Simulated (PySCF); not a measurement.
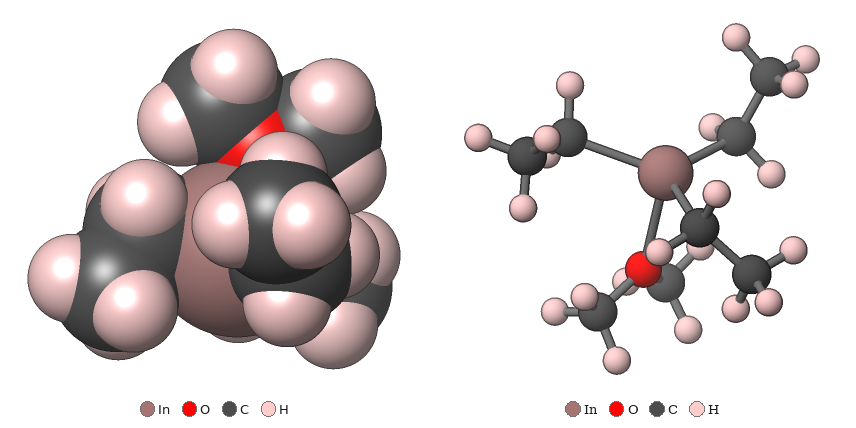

Two views of one molecule.

The computed structure is the end point of a PBE0-D3(BJ)/def2-SVP optimisation. No frequency run is at hand to confirm it as a minimum.

Give the formula.

C8H21InO, 31 atoms: 8 carbon, 21 hydrogen, 1 indium and 1 oxygen.

Which point group does it belong to?

C1.

Count the bonded pairs by element.

21 C–H, 3 C–C, 3 C–In, 2 C–O, 1 In–O. Sticks follow a distance rule.

Time and hardware: the PBE0-D3(BJ)/def2-SVP geometry optimisation behind this took 11 min of wall time on 2 threads of Intel Xeon Platinum 8259CL. Shared host.
